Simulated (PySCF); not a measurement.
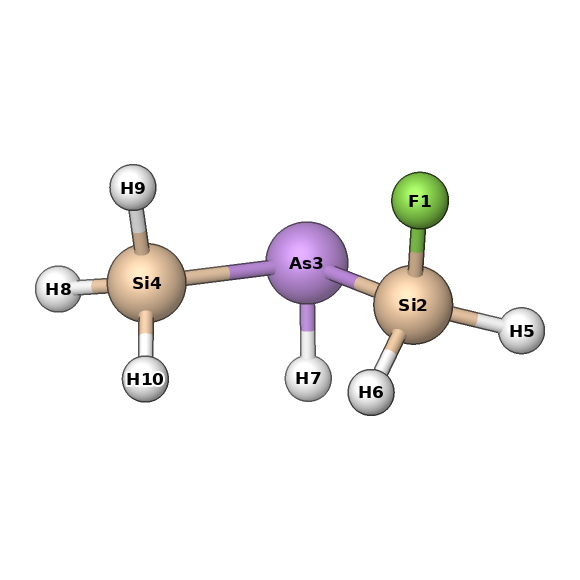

The computed structure is the end point of a PBE0-D3(BJ)/def2-SVP optimisation. No frequency run is at hand to confirm it as a minimum. Electric field gradients from the ground-state density, B3LYP/pcJ-1 (pcSseg-1 on As) (PySCF 2.14.0), non-relativistic apart from any core potentials.

Give the largest field-gradient component, the quadrupole coupling constant and the asymmetry for 75As at As3 (Q = 314 mb).

```
atom  V_zz (a.u.)  e²qQ/h (MHz)     η
 As3       −1.666        −122.9  0.64
```

The PySCF run behind this (10 atoms in its input) needed 29 s of wall time on one thread (processor not recorded).
